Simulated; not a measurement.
**Run report: SnSiH6Cl2, geometry relaxation**

- system: SnSiH6Cl2
- method: RKS PBE/def2-SVP

The input holds or restrains some coordinates. It belongs to a series of runs on one base structure; here: pulled along the bonds that form and break, towards end A. Figures and captions count atoms from 1; the log counts them from 0 in places.

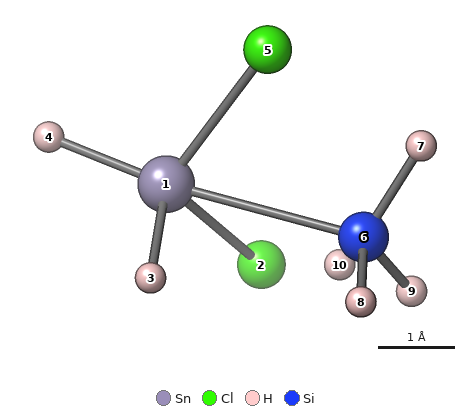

*The starting structure (ball-and-stick view, seen at a tilt; atoms are numbered from 1 in the order of the input). Sticks mark near contacts.*

Bond lengths as drawn: Cl–Sn 2.41 to 2.76 Å, H–Si 1.46 Å, H–Sn 1.74 Å and Si–Sn 2.80 Å.

Input:
```yaml
crystal:
  periodic: [false, false, false]
  atoms:
    - { symbol: Sn, position_ang: [0.0, 0.0, 0.0] }
    - { symbol: Cl, position_ang: [0.0, 0.0, 2.76] }
    - { symbol: H, position_ang: [1.6408, 0.0, -0.5794] }
    - { symbol: H, position_ang: [-0.8195, 1.4198, -0.5794] }
    - { symbol: Cl, position_ang: [-1.1351, -1.9666, -0.8025] }
    - { symbol: Si, position_ang: [1.0419, -2.4444, 0.8829] }
    - { symbol: H, position_ang: [0.1242, -3.5225, 0.5264] }
    - { symbol: H, position_ang: [2.3367, -2.6792, 0.2505] }
    - { symbol: H, position_ang: [1.2088, -2.4078, 2.3329] }
    - { symbol: H, position_ang: [0.6051, -1.4195, 2.2208] }
basis:
  gaussian: { orbitals: def2-SVP }
hamiltonian:
  xc: pbe
relax:
  f_tol: 0.15
  max_steps: 25
  restrain:
    - { distance: [0, 5], at: 3.7, k: 30.0 }
    - { distance: [9, 1], at: 2.57, k: 30.0 }
    - { distance: [0, 1], at: 2.41, k: 30.0 }
    - { distance: [9, 5], at: 1.46, k: 30.0 }
```

Run as:
```bash
dft run input.yaml --threads 4 --pin off --max-ram 5120MiB --backend cpu --events-out ev --progress --plain --runs-dir out
```

What the program printed:
```
The last accepted step is kept in [file] (removed where the run ends without a failure and the disk answers)
Engine: dft, aarch64-unknown-linux-gnu
Functional definition: PBE
  parameter kappa = 0.804
  parameter beta = 0.06672455060314922
  exchange = pbe_x(kappa = kappa, mu = beta*pi^2/3)
  correlation = pbe_c(beta = beta)
1225 factors; their error is unknown
mean field evaluation 1: about -38822.5248 eV, gradient 2.2e1 eV
mean field evaluation 2: about -38813.9427 eV, gradient 4.7e1 eV
mean field evaluation 4: about -38824.3378 eV, gradient 4.3e0 eV
mean field evaluation 8: about -38824.4025 eV, gradient 2.0e-1 eV
mean field evaluation 16: about -38824.3400 eV, gradient 1.8e-4 eV
mean field -38824.34002479 eV, -1426.7681798283 hartree, gradient 1.7e-5 eV, S^2 0.000000; 1 other end points of the search recorded, 0 dependent functions left out
the calculation of the forces begins
reference -38824.34006493 eV, -1426.7681813034 hartree; 38, 38 occupied and 72, 72 virtual orbitals, 1225 factors
relax step   1: F+E_penalty+E_count = -38824.34002479 eV  Δ(F+E_penalty+E_count) = +0.000e0 eV  max|allowed force component| = 1.899e0 eV/Å  E_restraint = 28.29647524 eV  max|allowed force component, restraints' pulls added| = 2.809e1 eV/Å  Δτ_max = 0.0000 Å  (42 SCF iters, accepted)
  distance Sn 0 - Si 5 = 2.8000 Å
  distance H 9 - Cl 1 = 1.6346 Å
  distance Sn 0 - Cl 1 = 2.7600 Å
  distance H 9 - Si 5 = 1.7410 Å
these checks for a lower state are left out or cut short: starts, cluster_reference, orbital_swaps, neighbouring_geometries, increment
1225 factors; their error is unknown
mean field -38823.86519602 eV, -1426.7507301929 hartree, gradient 6.3e-6 eV, S^2 0.000000; 0 other end points of the search recorded, 0 dependent functions left out
[... from here on the field's lines of each further geometry are left out, up to the last ...]
relax step   2: F+E_penalty+E_count = -38823.86519602 eV  Δ(F+E_penalty+E_count) = +4.748e-1 eV  max|allowed force component| = 3.635e0 eV/Å  E_restraint = 11.81921981 eV  max|allowed force component, restraints' pulls added| = 1.715e1 eV/Å  Δτ_max = 0.1950 Å  (35 SCF iters, accepted)
relax step   3: F+E_penalty+E_count = -38823.98150211 eV  Δ(F+E_penalty+E_count) = -1.163e-1 eV  max|allowed force component| = 3.950e0 eV/Å  E_restraint = 3.21956825 eV  max|allowed force component, restraints' pulls added| = 8.424e0 eV/Å  Δτ_max = 0.1949 Å  (34 SCF iters, accepted)
relax step   4: F+E_penalty+E_count = -38825.01205406 eV  Δ(F+E_penalty+E_count) = -1.031e0 eV  max|allowed force component| = 2.693e0 eV/Å  E_restraint = 0.28084364 eV  max|allowed force component, restraints' pulls added| = 2.606e0 eV/Å  Δτ_max = 0.1986 Å  (32 SCF iters, accepted)
relax step   5: F+E_penalty+E_count = -38826.22797697 eV  Δ(F+E_penalty+E_count) = -1.216e0 eV  max|allowed force component| = 1.805e0 eV/Å  E_restraint = 0.05671582 eV  max|allowed force component, restraints' pulls added| = 2.248e0 eV/Å  Δτ_max = 0.1974 Å  (31 SCF iters, accepted)
relax step   6: F+E_penalty+E_count = -38826.98470124 eV  Δ(F+E_penalty+E_count) = -7.567e-1 eV  max|allowed force component| = 1.450e0 eV/Å  E_restraint = 0.03456859 eV  max|allowed force component, restraints' pulls added| = 1.806e0 eV/Å  Δτ_max = 0.1952 Å  (27 SCF iters, accepted)
relax step   7: F+E_penalty+E_count = -38827.50097605 eV  Δ(F+E_penalty+E_count) = -5.163e-1 eV  max|allowed force component| = 8.848e-1 eV/Å  E_restraint = 0.01224977 eV  max|allowed force component, restraints' pulls added| = 1.061e0 eV/Å  Δτ_max = 0.1960 Å  (28 SCF iters, accepted)
relax step   8: F+E_penalty+E_count = -38827.69963766 eV  Δ(F+E_penalty+E_count) = -1.987e-1 eV  max|allowed force component| = 5.497e-1 eV/Å  E_restraint = 0.00315916 eV  max|allowed force component, restraints' pulls added| = 6.585e-1 eV/Å  Δτ_max = 0.2000 Å  (26 SCF iters, accepted)
relax step   9: F+E_penalty+E_count = -38827.84975393 eV  Δ(F+E_penalty+E_count) = -1.501e-1 eV  max|allowed force component| = 5.471e-1 eV/Å  E_restraint = 0.00563304 eV  max|allowed force component, restraints' pulls added| = 3.723e-1 eV/Å  Δτ_max = 0.2000 Å  (25 SCF iters, accepted)
relax step  10: F+E_penalty+E_count = -38827.91852056 eV  Δ(F+E_penalty+E_count) = -6.877e-2 eV  max|allowed force component| = 6.720e-1 eV/Å  E_restraint = 0.00768964 eV  max|allowed force component, restraints' pulls added| = 1.780e-1 eV/Å  Δτ_max = 0.2000 Å  (25 SCF iters, accepted)
relax step  11: F+E_penalty+E_count = -38827.94910322 eV  Δ(F+E_penalty+E_count) = -3.058e-2 eV  max|allowed force component| = 7.306e-1 eV/Å  E_restraint = 0.00901857 eV  max|allowed force component, restraints' pulls added| = 6.548e-2 eV/Å  Δτ_max = 0.1999 Å  (25 SCF iters, accepted)
relax step  12: F+E_penalty+E_count = -38827.95177746 eV  Δ(F+E_penalty+E_count) = -2.674e-3 eV  max|allowed force component| = 8.342e-1 eV/Å  E_restraint = 0.01060572 eV  max|allowed force component, restraints' pulls added| = 2.130e-1 eV/Å  Δτ_max = 0.1656 Å  (25 SCF iters, accepted)
the calculation of the forces begins
reference -38827.95747606 eV, -1426.9011187104 hartree; 38, 38 occupied and 72, 72 virtual orbitals, 1225 factors
relax step  13: F+E_penalty+E_count = -38827.95743226 eV  Δ(F+E_penalty+E_count) = -5.655e-3 eV  max|allowed force component| = 6.750e-1 eV/Å  E_restraint = 0.00924586 eV  max|allowed force component, restraints' pulls added| = 4.083e-2 eV/Å  Δτ_max = 0.0522 Å  (26 SCF iters, accepted)
  distance Sn 0 - Si 5 = 3.7100 Å
  distance H 9 - Cl 1 = 2.5773 Å
  distance Sn 0 - Cl 1 = 2.3970 Å
  distance H 9 - Si 5 = 1.4771 Å
1225 factors; their error is unknown
mean field evaluation 128: about -38827.9574 eV, gradient 3.1e-5 eV
```

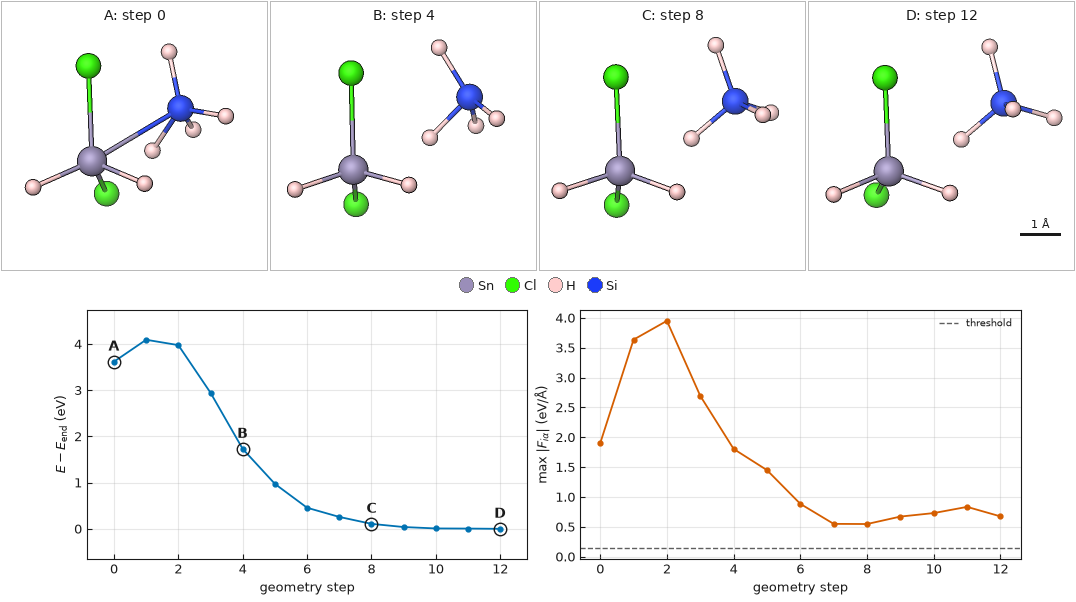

*Frames of the restrained relaxation (ball-and-stick view, seen at a tilt) above the curves, on which the letters mark them (the first geometry is step 0 here and step 1 in the log).*

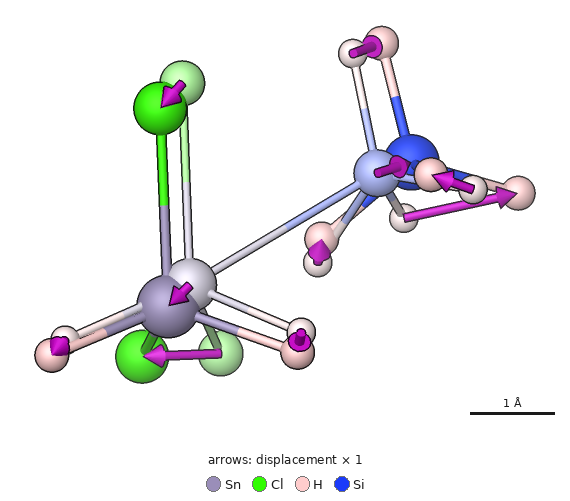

*Start (faint) and end (solid) with the displacements as pink arrows, at true length (ball-and-stick view, seen at a tilt). The two geometries are laid on each other by the best rigid fit.*

The energy falls by 3.617 eV in 12 geometry steps. Largest force component: 1.9 eV/Å at the start, 0.67 eV/Å at the end. H9 moves most after the best rigid fit: 1.40 Å. Largest moves by element: H 1.40 Å, Cl 1.01 Å, Si 0.62 Å, Sn 0.37 Å. Distances before and after: Sn1–Si6 2.800 → 3.710 Å, Sn1–Cl2 2.760 → 2.397 Å, Si6–H10 1.741 → 1.477 Å, Si6–H7 1.460 → 1.499 Å. Bonds break: Sn1–Si6 (2.80 → 3.71 Å). Among the angles that change: H9–Si6–H10 41.5° → 108.5°, H8–Si6–H10 130.5° → 110.6°, H3–Sn1–H4 109.5° → 118.1°. (Atoms are counted from 1 in the order of the input.)

```
mean field -38827.95743226 eV, -1426.9011171006 hartree, gradient 6.8e-6 eV, S^2 0.000000; 1 other end points of the search recorded, 0 dependent functions left out
the calculation of the forces begins
reference -38827.95747606 eV, -1426.9011187104 hartree; 38, 38 occupied and 72, 72 virtual orbitals, 1225 factors
Total energy: -38827.95747606 eV, -1426.9011187104 hartree
Atom 0 at    -0.054105     0.363645    -0.037371 Å, force    -0.208886     0.300649     0.222005 eV/Å
Atom 1 at    -0.687966     0.594156     2.262772 Å, force    -0.021030     0.162734    -0.319444 eV/Å
Atom 2 at     1.642958     0.127871    -0.124613 Å, force     0.015777    -0.000551     0.004113 eV/Å
Atom 3 at    -0.728475     1.720864    -0.855529 Å, force     0.003902     0.006998     0.010939 eV/Å
Atom 4 at    -1.154733    -1.529610    -0.941895 Å, force    -0.001080    -0.008646     0.009242 eV/Å
Atom 5 at     1.184090    -2.852291     1.337061 Å, force     0.303144    -0.674981    -0.085767 eV/Å
Atom 6 at     0.147036    -3.919714     1.157861 Å, force    -0.013320    -0.020998     0.001532 eV/Å
Atom 7 at     1.860717    -2.571059     0.025983 Å, force     0.009638     0.000556    -0.013191 eV/Å
Atom 8 at     2.226215    -3.330481     2.310929 Å, force     0.018439    -0.006619     0.013200 eV/Å
Atom 9 at     0.567165    -1.623580     1.877001 Å, force    -0.106585     0.240857     0.157372 eV/Å
Dipole moment:     0.280744     0.328116    -0.279011 e Å
```

Trajectory as extended XYZ (Å, eV, eV/Å), 13 frames, from step=1 to step=13:
```
10
Properties=species:S:1:pos:R:3:forces:R:3 step=1 energy=-38824.34002
Sn    0.0000    0.0000    0.0000    1.2666  -1.1006   0.4250
Cl    0.0000    0.0000    2.7600   -0.1262   0.3061   0.2778
H     1.6408    0.0000   -0.5794    0.0689   0.7298  -0.5244
H    -0.8195    1.4198   -0.5794   -0.1817  -0.1763   0.4616
Cl   -1.1351   -1.9666   -0.8025   -1.7074   0.3616  -1.8394
Si    1.0419   -2.4444    0.8829   -0.5750   0.1300  -1.6264
H     0.1242   -3.5225    0.5264   -0.0174  -0.8397   0.6414
H     2.3367   -2.6792    0.2505    0.9407   0.0310  -0.0521
H     1.2088   -2.4078    2.3329    0.6239  -0.6849   1.8991
H     0.6051   -1.4195    2.2208   -0.2923   1.2429   0.3373
10
Properties=species:S:1:pos:R:3:forces:R:3 step=2 energy=-38823.86520
Sn   -0.0589    0.1556    0.0366    2.2112  -3.6347   1.2966
Cl   -0.0666    0.1564    2.7182   -0.3238   0.8144  -0.7275
H     1.6357    0.0107   -0.5839   -0.7592   0.6134   0.1522
H    -0.8279    1.4286   -0.5773   -1.1551   1.4593  -0.3716
Cl   -1.1504   -1.9517   -0.8204   -0.8018   1.3945  -0.8501
Si    1.0994   -2.5900    0.9545   -0.5305   0.5351  -1.6134
H     0.1181   -3.5448    0.5335   -0.4805  -1.0669   0.4782
H     2.3567   -2.6832    0.2481    1.0462   0.1962  -0.0242
H     1.2213   -2.4230    2.3700    1.2368  -1.6339   2.9270
H     0.6754   -1.5788    2.1330   -0.4433   1.3225  -1.2673
10
Properties=species:S:1:pos:R:3:forces:R:3 step=3 energy=-38823.98150
Sn   -0.0883    0.2489    0.0954    2.2218  -3.9498   1.1072
Cl   -0.1376    0.3246    2.6500   -0.2535   0.6457  -1.1117
H     1.6145    0.0193   -0.5727   -1.0429   0.5386   0.5012
H    -0.8537    1.4633   -0.5890   -1.3401   1.7537  -0.6680
Cl   -1.1549   -1.9182   -0.8236   -0.3322   1.7431  -0.2662
Si    1.1554   -2.7294    1.0039    0.0014  -0.1478  -0.9610
H     0.1042   -3.5658    0.5387   -0.7368  -1.0343   0.2433
H     2.3775   -2.6779    0.2461    0.9650   0.3609  -0.1643
H     1.2497   -2.4655    2.4207    1.6002  -2.3021   2.8557
H     0.7361   -1.7195    2.0428   -1.0828   2.3919  -1.5362
10
Properties=species:S:1:pos:R:3:forces:R:3 step=4 energy=-38825.01205
Sn   -0.0917    0.2948    0.1242    1.1373  -2.6935  -0.0106
Cl   -0.1922    0.4594    2.5539   -0.1522   0.3477  -0.6656
H     1.5639    0.0437   -0.5389   -0.7167   0.3678   0.5202
H    -0.9026    1.5204   -0.6116   -0.7873   0.9738  -0.2974
Cl   -1.1616   -1.8286   -0.8222   -0.0124   1.5723   0.1358
Si    1.2276   -2.9025    1.0693    0.3151  -0.3003   0.2103
H     0.0776   -3.6075    0.5501   -0.4140  -0.6132   0.1105
H     2.4104   -2.6591    0.2400    0.3663   0.2704  -0.0777
H     1.3082   -2.5638    2.5112    1.2859  -2.1266   1.6300
H     0.7633   -1.7771    1.9363   -1.0221   2.2017  -1.5553
10
Properties=species:S:1:pos:R:3:forces:R:3 step=5 energy=-38826.22798
Sn   -0.0872    0.2639    0.0981    0.1977  -0.9194  -0.0672
Cl   -0.2250    0.5332    2.4936   -0.1089   0.1675  -0.4743
H     1.5330    0.0703   -0.4997   -0.1238   0.1524   0.2644
H    -0.9396    1.5545   -0.6095   -0.2654   0.2884   0.0090
Cl   -1.1759   -1.7250   -0.8179   -0.0748   0.7658   0.0838
Si    1.2707   -2.9917    1.1376   -0.1221   0.8562   0.7806
H     0.0776   -3.6412    0.5756   -0.0376  -0.5274   0.0878
H     2.4149   -2.6459    0.2503    0.1172  -0.1082   0.0505
H     1.3906   -2.7156    2.6067    0.9605  -1.8048   0.7039
H     0.7438   -1.7227    1.7772   -0.5429   1.1296  -1.4385
10
Properties=species:S:1:pos:R:3:forces:R:3 step=6 energy=-38826.98470
Sn   -0.0968    0.2677    0.0782    0.1251  -0.2888   0.0642
Cl   -0.2493    0.5777    2.4639   -0.1043   0.1205  -0.4228
H     1.5281    0.0815   -0.4786   -0.0290   0.1122   0.1850
H    -0.9592    1.5766   -0.6073   -0.1552   0.1749   0.0105
Cl   -1.1897   -1.6753   -0.8153   -0.1730   0.3472  -0.0068
Si    1.2669   -2.9695    1.1811   -0.3365   1.1386   0.8179
H     0.0996   -3.6817    0.5990    0.1913  -0.4936   0.1463
H     2.4172   -2.6671    0.2682    0.0694  -0.2822   0.1173
H     1.4765   -2.8770    2.6751    0.6900  -1.4498   0.0760
H     0.7097   -1.6532    1.6479   -0.2778   0.6210  -0.9875
10
Properties=species:S:1:pos:R:3:forces:R:3 step=7 energy=-38827.50098
Sn   -0.1107    0.2981    0.0520    0.1002  -0.0693   0.1066
Cl   -0.2744    0.6193    2.4318   -0.1016   0.0959  -0.3821
H     1.5262    0.0985   -0.4566   -0.0352   0.1047   0.1336
H    -0.9819    1.6076   -0.6161   -0.1218   0.1827  -0.0385
Cl   -1.2133   -1.6334   -0.8176   -0.1625   0.1990  -0.0114
Si    1.2477   -2.9163    1.2198   -0.0741   0.3052   0.7394
H     0.1389   -3.7413    0.6305    0.3122  -0.2354   0.2218
H     2.4215   -2.7111    0.2942   -0.0424  -0.2252   0.1697
H     1.5631   -3.0492    2.7108    0.3401  -0.8848  -0.4639
H     0.6856   -1.5925    1.5635   -0.2149   0.5271  -0.4752
10
Properties=species:S:1:pos:R:3:forces:R:3 step=8 energy=-38827.69964
Sn   -0.0831    0.3170    0.0166   -0.0728   0.4957  -0.0127
Cl   -0.2827    0.6574    2.3900   -0.0316   0.0411  -0.3581
H     1.5684    0.2816   -0.5251   -0.1682  -0.0816   0.2185
H    -1.0268    1.6209   -0.6236    0.0465  -0.0533   0.0292
Cl   -1.1803   -1.6126   -0.8353   -0.0661   0.0629  -0.0220
Si    1.2142   -2.9144    1.2620    0.1502  -0.2659   0.5497
H     0.1520   -3.8244    0.7115    0.2226  -0.0841   0.1471
H     2.3691   -2.7309    0.3082   -0.0812  -0.0985   0.1101
H     1.6443   -3.2035    2.6911    0.2191  -0.5382  -0.3729
H     0.6279   -1.6112    1.6168   -0.2184   0.5217  -0.2888
10
Properties=species:S:1:pos:R:3:forces:R:3 step=9 energy=-38827.84975
Sn   -0.0878    0.3419   -0.0151   -0.1726   0.4357   0.1369
Cl   -0.3775    0.6814    2.3452   -0.0362   0.0609  -0.3255
H     1.5895    0.2203   -0.4060   -0.0960  -0.0360   0.0796
H    -0.9869    1.6496   -0.6997    0.0761  -0.0340  -0.0105
Cl   -1.2102   -1.5900   -0.8185   -0.0297   0.0456  -0.0304
Si    1.2087   -2.8834    1.2845    0.3165  -0.5471   0.3808
H     0.1654   -3.8292    0.7732    0.0709  -0.0674   0.0793
H     2.3027   -2.6991    0.2664   -0.0456   0.0092   0.0253
H     1.7877   -3.3198    2.6142    0.0778  -0.2419  -0.2549
H     0.6114   -1.5918    1.6680   -0.1612   0.3751  -0.0806
10
Properties=species:S:1:pos:R:3:forces:R:3 step=10 energy=-38827.91852
Sn   -0.0907    0.3529   -0.0289   -0.1826   0.3413   0.2066
Cl   -0.4921    0.6726    2.3160   -0.0419   0.1060  -0.3363
H     1.5960    0.1448   -0.2903   -0.0282  -0.0006   0.0177
H    -0.8874    1.6809   -0.7888    0.0403  -0.0181   0.0002
Cl   -1.2266   -1.5743   -0.8196   -0.0139   0.0475  -0.0243
Si    1.2057   -2.8595    1.3056    0.4144  -0.6720   0.1691
H     0.1646   -3.8397    0.8635    0.0027  -0.0521   0.0386
H     2.1927   -2.6216    0.1925   -0.0541   0.0259   0.0208
H     1.9488   -3.3843    2.5148   -0.0068  -0.0544  -0.1626
H     0.5919   -1.5922    1.7473   -0.1298   0.2765   0.0702
10
Properties=species:S:1:pos:R:3:forces:R:3 step=11 energy=-38827.94910
Sn   -0.0731    0.3558   -0.0384   -0.2028   0.3382   0.2253
Cl   -0.6032    0.6372    2.2837   -0.0279   0.1270  -0.3252
H     1.6210    0.1453   -0.2080    0.0178  -0.0078   0.0128
H    -0.8131    1.6923   -0.8324    0.0103   0.0109  -0.0077
Cl   -1.1776   -1.5618   -0.8845   -0.0066  -0.0008  -0.0013
Si    1.1952   -2.8510    1.3323    0.3637  -0.7306  -0.0598
H     0.1306   -3.8590    1.0134    0.0191   0.0000   0.0251
H     2.0211   -2.5712    0.1031   -0.0410  -0.0052   0.0412
H     2.1061   -3.4069    2.4008   -0.0270   0.0279  -0.0655
H     0.5960   -1.6010    1.8423   -0.1057   0.2404   0.1550
10
Properties=species:S:1:pos:R:3:forces:R:3 step=12 energy=-38827.95178
Sn   -0.0535    0.3656   -0.0458   -0.1930   0.3023   0.2962
Cl   -0.6895    0.6045    2.2579    0.0027   0.1535  -0.3683
H     1.6492    0.1469   -0.1322   -0.0286   0.0055   0.0023
H    -0.7490    1.7130   -0.8635    0.0086  -0.0093  -0.0007
Cl   -1.1337   -1.5556   -0.9144   -0.0121   0.0116  -0.0163
Si    1.1803   -2.8480    1.3401    0.4828  -0.8342  -0.1550
H     0.1183   -3.9005    1.1396    0.1098   0.0952   0.0113
H     1.8769   -2.5477    0.0252   -0.1147  -0.0647   0.2130
H     2.2245   -3.3827    2.3108   -0.1888   0.1293  -0.1583
H     0.5793   -1.6157    1.8945   -0.0667   0.2107   0.1757
10
Properties=species:S:1:pos:R:3:forces:R:3 step=13 energy=-38827.95743
Sn   -0.0541    0.3636   -0.0374   -0.2089   0.3006   0.2220
Cl   -0.6880    0.5942    2.2628   -0.0210   0.1627  -0.3194
H     1.6430    0.1279   -0.1246    0.0158  -0.0006   0.0041
H    -0.7285    1.7209   -0.8555    0.0039   0.0070   0.0109
Cl   -1.1547   -1.5296   -0.9419   -0.0011  -0.0086   0.0092
Si    1.1841   -2.8523    1.3371    0.3031  -0.6750  -0.0858
H     0.1470   -3.9197    1.1579   -0.0133  -0.0210   0.0015
H     1.8607   -2.5711    0.0260    0.0096   0.0006  -0.0132
H     2.2262   -3.3305    2.3109    0.0184  -0.0066   0.0132
H     0.5672   -1.6236    1.8770   -0.1066   0.2409   0.1574
```

Summary:

| quantity | value |
| --- | --- |
| outcome | converged under the restraints of the input |
| total energy | −38827.9575 eV |
| mean-field energy | −38827.9575 eV |
| largest force (length of the vector) at the end, held atoms and coordinates included | 0.745 eV/Å |
| hardware | 4 threads of Arm Neoverse V2, 24 GiB of memory available, shared host |
| wall time | 15 s (CPU time 55 s) |
| peak memory | 0.17 GiB |
